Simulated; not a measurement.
# Run report: SiH₂SCl₄, nudged elastic band (part 1 of 2)

- system: SiH₂SCl₄
- method: RKS B3LYP/def2-SVP

It belongs to a series of runs on one base structure; here: band between the two ends.

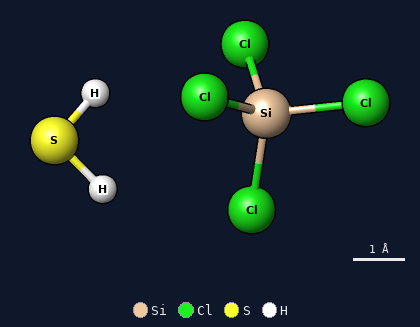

**Figure 1.** The input geometry (ball-and-stick view, seen at a tilt). Bond lengths as drawn: Cl–Si 2.04 to 2.05 Å and H–S 1.35 Å.

Results in brief:

| quantity | value |
| --- | --- |
| outcome | converged |
| highest image above the start | 1.850 eV |
| highest image above the end | 1.504 eV |
| hardware | 4 threads of Arm Neoverse V1, 24 GiB of memory available, shared host |
| wall time | 12 min (CPU time 46 min) |
| peak memory | 0.38 GiB |

Remarks:

Whether the highest image is a saddle point, and of what order, was not checked.

Input file:
```yaml
crystal:
  periodic: [false, false, false]
  atoms:
    - { symbol: Si, position_ang: [0.539142, 0.074368, -0.183527] }
    - { symbol: Cl, position_ang: [0.475226, 0.02353, 1.868753] }
    - { symbol: Cl, position_ang: [2.491929, -0.036364, -0.792408] }
    - { symbol: Cl, position_ang: [-0.296706, 1.810511, -0.86413] }
    - { symbol: Cl, position_ang: [-0.487664, -1.538738, -0.932036] }
    - { symbol: S, position_ang: [-3.689111, -0.027991, 1.327308] }
    - { symbol: H, position_ang: [-3.246374, -1.03532, 0.541699] }
    - { symbol: H, position_ang: [-2.622844, -0.142796, 2.150639] }
basis:
  gaussian: { orbitals: def2-SVP }
hamiltonian:
  xc: b3lyp
neb:
  order_check: false
  images: 9
  f_tol: 0.05
  max_iterations: 60
  final_atoms:
    - { symbol: Si, position_ang: [-0.5828576, -0.11579739, -0.74240223] }
    - { symbol: Cl, position_ang: [-0.41802371, 0.870714, 3.57152408] }
    - { symbol: Cl, position_ang: [1.04598113, -1.00594392, 0.13891574] }
    - { symbol: Cl, position_ang: [-0.28294281, 1.90212184, -0.94325903] }
    - { symbol: Cl, position_ang: [-0.84172907, -0.9666559, -2.59784888] }
    - { symbol: S, position_ang: [-2.34286561, -0.32605869, 0.46751514] }
    - { symbol: H, position_ang: [-2.21855571, -1.66984646, 0.59536061] }
    - { symbol: H, position_ang: [-1.19540862, 0.43866653, 2.62649256] }
  initial_path:
    images:
      - { positions_ang: [[0.539142, 0.074368, -0.183527], [0.475226, 0.02353, 1.868753], [2.491929, -0.036364, -0.792408], [-0.296706, 1.810511, -0.86413], [-0.487664, -1.538738, -0.932036], [-3.689111, -0.027991, 1.327308], [-3.246374, -1.03532, 0.541699], [-2.622844, -0.142796, 2.150639]] }
      - { positions_ang: [[0.43250073, 0.05928128, -0.14422433], [0.37392128, 0.0181039, 1.99354351], [2.39853427, -0.02984732, -0.76714259], [-0.43407502, 1.79630362, -0.83319838], [-0.58802132, -1.5783342, -0.88825162], [-3.41927755, -0.02196486, 1.21255717], [-3.21410883, -1.00196699, 0.42323646], [-2.38587556, -0.11437542, 2.11977778]] }
      - { positions_ang: [[0.32585946, 0.04419456, -0.10492166], [0.27261657, 0.01267779, 2.11833402], [2.30513955, -0.02333064, -0.74187718], [-0.57144404, 1.78209623, -0.80226677], [-0.68837863, -1.6179304, -0.84446723], [-3.14944411, -0.01593872, 1.09780635], [-3.18184366, -0.96861398, 0.30477391], [-2.14890713, -0.08595484, 2.08891656]] }
      - { positions_ang: [[0.21921818, 0.02910784, -0.06561899], [0.17131185, 0.00725169, 2.24312453], [2.21174482, -0.01681396, -0.71661178], [-0.70881306, 1.76788885, -0.77133515], [-0.78873595, -1.6575266, -0.80068285], [-2.87961066, -0.00991258, 0.98305552], [-3.14957849, -0.93526097, 0.18631137], [-1.91193869, -0.05753427, 2.05805534]] }
      - { positions_ang: [[0.11257691, 0.01402113, -0.02631631], [0.07000713, 0.00182559, 2.36791504], [2.11835009, -0.01029728, -0.69134637], [-0.84618208, 1.75368147, -0.74040354], [-0.88909327, -1.6971228, -0.75689846], [-2.60977722, -0.00388644, 0.86830469], [-3.11731332, -0.90190796, 0.06784883], [-1.67497025, -0.02911369, 2.02719412]] }
      - { positions_ang: [[0.00593564, -0.00106559, 0.01298636], [-0.03129759, -0.00360051, 2.49270555], [2.02495537, -0.0037806, -0.66608096], [-0.9835511, 1.73947408, -0.70947192], [-0.98945058, -1.736719, -0.71311408], [-2.33994377, 0.0021397, 0.75355387], [-3.08504815, -0.86855496, -0.05061371], [-1.43800181, -0.00069311, 1.9963329]] }
      - { positions_ang: [[-0.11182301, -0.02401195, -0.13809136], [-0.10864281, 0.17126239, 2.70846925], [1.82916052, -0.20421327, -0.50508162], [-0.84342944, 1.77200363, -0.75622934], [-0.95990628, -1.58270638, -1.09006104], [-2.34052814, -0.06349998, 0.69634612], [-2.91174966, -1.02881326, 0.07858115], [-1.38948318, 0.08717882, 2.12236484]] }
      - { positions_ang: [[-0.22958165, -0.04695831, -0.28916908], [-0.18598804, 0.34612529, 2.92423296], [1.63336567, -0.40464593, -0.34408228], [-0.70330779, 1.80453318, -0.80298676], [-0.93036198, -1.42869376, -1.467008], [-2.34111251, -0.12913966, 0.63913838], [-2.73845117, -1.18907156, 0.20777602], [-1.34096454, 0.17505075, 2.24839677]] }
      - { positions_ang: [[-0.3473403, -0.06990467, -0.44024679], [-0.26333326, 0.52098819, 3.13999667], [1.43757082, -0.60507859, -0.18308294], [-0.56318613, 1.83706273, -0.84974418], [-0.90081768, -1.27468114, -1.84395496], [-2.34169687, -0.19477934, 0.58193063], [-2.56515269, -1.34932986, 0.33697088], [-1.2924459, 0.26292268, 2.3744287]] }
      - { positions_ang: [[-0.46509895, -0.09285103, -0.59132451], [-0.34067849, 0.6958511, 3.35576037], [1.24177598, -0.80551125, -0.0220836], [-0.42306447, 1.86959228, -0.89650161], [-0.87127337, -1.12066852, -2.22090192], [-2.34228124, -0.26041901, 0.52472289], [-2.3918542, -1.50958816, 0.46616575], [-1.24392726, 0.35079461, 2.50046063]] }
      - { positions_ang: [[-0.5828576, -0.11579739, -0.74240223], [-0.41802371, 0.870714, 3.57152408], [1.04598113, -1.00594392, 0.13891574], [-0.28294281, 1.90212184, -0.94325903], [-0.84172907, -0.9666559, -2.59784888], [-2.34286561, -0.32605869, 0.46751514], [-2.21855571, -1.66984646, 0.59536061], [-1.19540862, 0.43866653, 2.62649256]] }
```

Command:
```bash
dft run input.yaml --threads 4 --pin off --max-ram 5120MiB --backend cpu --events-out ev --progress --plain --runs-dir out
```

The program's output:
```
Engine: dft, aarch64-unknown-linux-gnu
Functional definition: B3LYP
  parameter a0 = 0.2
  parameter ax = 0.72
  parameter ac = 0.81
  exchange = (1 - a0 - ax)*slater_x + ax*b88_x + a0*exact_x
  correlation = (1 - ac)*vwn_rpa_c + ac*lyp_c
1148 factors; integrals over basis functions are off by at most 3.0e-4 eV
mean field evaluation 1: about -68821.1542 eV, gradient 2.1e1 eV
mean field evaluation 2: about -68820.5855 eV, gradient 2.6e1 eV
mean field evaluation 4: about -68822.3327 eV, gradient 3.9e-1 eV
mean field evaluation 8: about -68822.3318 eV, gradient 1.3e-2 eV
mean field -68822.33179332 eV, -2529.1740439524 hartree, gradient 3.1e-5 eV, S^2 0.000000; 0 other end points of the search recorded, 0 dependent functions left out
the calculation of the forces begins
reference -68822.33205920 eV, -2529.1740537235 hartree; 50, 50 occupied and 68, 68 virtual orbitals, 1148 factors
1150 factors; integrals over basis functions are off by at most 5.3e-4 eV
mean field evaluation 16: about -68820.3870 eV, gradient 2.5e1 eV
mean field -68821.98498218 eV, -2529.1612988781 hartree, gradient 1.3e-5 eV, S^2 0.000000; 0 other end points of the search recorded, 0 dependent functions left out
[... from here on the field's lines of each further geometry are left out, up to the last ...]
NEB iter   1: max|band force component| = 5.722e0 eV/Å  barrier→ = 5.2088 eV  barrier← = 4.8620 eV  Δτ_max = 0.2000 Å  (270 SCF iters)
NEB iter   2: max|band force component| = 2.125e0 eV/Å  barrier→ = 3.1654 eV  barrier← = 2.8186 eV  Δτ_max = 0.2000 Å  (255 SCF iters)
NEB iter   3: max|band force component| = 1.086e0 eV/Å  barrier→ = 2.3385 eV  barrier← = 1.9917 eV  Δτ_max = 0.1988 Å  (242 SCF iters)
NEB iter   4: max|band force component| = 1.150e0 eV/Å  barrier→ = 2.1397 eV  barrier← = 1.7929 eV  Δτ_max = 0.1004 Å  (235 SCF iters)
NEB iter   5: max|band force component| = 7.793e-1 eV/Å  barrier→ = 2.0980 eV  barrier← = 1.7512 eV  Δτ_max = 0.1018 Å  (232 SCF iters)
NEB iter   6: max|band force component| = 6.376e-1 eV/Å  barrier→ = 1.9885 eV  barrier← = 1.6417 eV  Δτ_max = 0.0999 Å  (231 SCF iters)
NEB iter   7: max|band force component| = 6.019e-1 eV/Å  barrier→ = 1.8502 eV  barrier← = 1.5034 eV  Δτ_max = 0.0504 Å  (235 SCF iters)
NEB iter   8: max|band force component| = 7.413e-1 eV/Å  barrier→ = 1.9090 eV  barrier← = 1.5622 eV  CI = image 4  Δτ_max = 0.0504 Å  (226 SCF iters)
NEB iter   9: max|band force component| = 4.938e-1 eV/Å  barrier→ = 1.9421 eV  barrier← = 1.5953 eV  CI = image 4  Δτ_max = 0.1004 Å  (226 SCF iters)
NEB iter  10: max|band force component| = 3.180e-1 eV/Å  barrier→ = 1.9920 eV  barrier← = 1.6452 eV  CI = image 4  Δτ_max = 0.1732 Å  (233 SCF iters)
NEB iter  11: max|band force component| = 3.704e-1 eV/Å  barrier→ = 1.9837 eV  barrier← = 1.6369 eV  CI = image 4  Δτ_max = 0.0881 Å  (234 SCF iters)
NEB iter  12: max|band force component| = 2.182e-1 eV/Å  barrier→ = 1.9728 eV  barrier← = 1.6260 eV  CI = image 4  Δτ_max = 0.0882 Å  (224 SCF iters)
NEB iter  13: max|band force component| = 1.842e-1 eV/Å  barrier→ = 1.9598 eV  barrier← = 1.6130 eV  CI = image 4  Δτ_max = 0.0889 Å  (229 SCF iters)
NEB iter  14: max|band force component| = 1.407e-1 eV/Å  barrier→ = 1.9536 eV  barrier← = 1.6068 eV  CI = image 4  Δτ_max = 0.0885 Å  (217 SCF iters)
NEB iter  15: max|band force component| = 1.204e-1 eV/Å  barrier→ = 1.9500 eV  barrier← = 1.6031 eV  CI = image 4  Δτ_max = 0.0883 Å  (221 SCF iters)
NEB iter  16: max|band force component| = 1.301e-1 eV/Å  barrier→ = 1.9453 eV  barrier← = 1.5984 eV  CI = image 4  Δτ_max = 0.0442 Å  (214 SCF iters)
NEB iter  17: max|band force component| = 1.068e-1 eV/Å  barrier→ = 1.9402 eV  barrier← = 1.5934 eV  CI = image 4  Δτ_max = 0.0442 Å  (214 SCF iters)
NEB iter  18: max|band force component| = 9.514e-2 eV/Å  barrier→ = 1.9352 eV  barrier← = 1.5884 eV  CI = image 4  Δτ_max = 0.0442 Å  (212 SCF iters)
NEB iter  19: max|band force component| = 7.589e-2 eV/Å  barrier→ = 1.9293 eV  barrier← = 1.5825 eV  CI = image 4  Δτ_max = 0.0442 Å  (213 SCF iters)
NEB iter  20: max|band force component| = 7.101e-2 eV/Å  barrier→ = 1.9238 eV  barrier← = 1.5770 eV  CI = image 4  Δτ_max = 0.0442 Å  (213 SCF iters)
NEB iter  21: max|band force component| = 9.230e-2 eV/Å  barrier→ = 1.9176 eV  barrier← = 1.5708 eV  CI = image 4  Δτ_max = 0.0222 Å  (212 SCF iters)
NEB iter  22: max|band force component| = 8.143e-2 eV/Å  barrier→ = 1.9147 eV  barrier← = 1.5679 eV  CI = image 4  Δτ_max = 0.0221 Å  (213 SCF iters)
NEB iter  23: max|band force component| = 8.736e-2 eV/Å  barrier→ = 1.9116 eV  barrier← = 1.5648 eV  CI = image 4  Δτ_max = 0.0221 Å  (212 SCF iters)
NEB iter  24: max|band force component| = 9.542e-2 eV/Å  barrier→ = 1.9086 eV  barrier← = 1.5617 eV  CI = image 4  Δτ_max = 0.0444 Å  (209 SCF iters)
NEB iter  25: max|band force component| = 1.051e-1 eV/Å  barrier→ = 1.9025 eV  barrier← = 1.5557 eV  CI = image 4  Δτ_max = 0.0886 Å  (212 SCF iters)
NEB iter  26: max|band force component| = 1.076e-1 eV/Å  barrier→ = 1.8981 eV  barrier← = 1.5513 eV  CI = image 4  Δτ_max = 0.0444 Å  (214 SCF iters)
NEB iter  27: max|band force component| = 1.204e-1 eV/Å  barrier→ = 1.8923 eV  barrier← = 1.5455 eV  CI = image 4  Δτ_max = 0.0884 Å  (211 SCF iters)
NEB iter  28: max|band force component| = 1.349e-1 eV/Å  barrier→ = 1.8838 eV  barrier← = 1.5370 eV  CI = image 4  Δτ_max = 0.0884 Å  (215 SCF iters)
NEB iter  29: max|band force component| = 1.255e-1 eV/Å  barrier→ = 1.8753 eV  barrier← = 1.5285 eV  CI = image 4  Δτ_max = 0.0889 Å  (227 SCF iters)
NEB iter  30: max|band force component| = 1.402e-1 eV/Å  barrier→ = 1.8669 eV  barrier← = 1.5200 eV  CI = image 4  Δτ_max = 0.0891 Å  (225 SCF iters)
NEB iter  31: max|band force component| = 1.082e-1 eV/Å  barrier→ = 1.8602 eV  barrier← = 1.5134 eV  CI = image 4  Δτ_max = 0.0885 Å  (228 SCF iters)
NEB iter  32: max|band force component| = 1.646e-1 eV/Å  barrier→ = 1.8558 eV  barrier← = 1.5090 eV  CI = image 4  Δτ_max = 0.0444 Å  (231 SCF iters)
NEB iter  33: max|band force component| = 8.791e-2 eV/Å  barrier→ = 1.8528 eV  barrier← = 1.5060 eV  CI = image 4  Δτ_max = 0.0884 Å  (221 SCF iters)
NEB iter  34: max|band force component| = 8.283e-2 eV/Å  barrier→ = 1.8517 eV  barrier← = 1.5049 eV  CI = image 4  Δτ_max = 0.0879 Å  (220 SCF iters)
NEB iter  35: max|band force component| = 6.663e-2 eV/Å  barrier→ = 1.8510 eV  barrier← = 1.5042 eV  CI = image 4  Δτ_max = 0.0877 Å  (223 SCF iters)
```
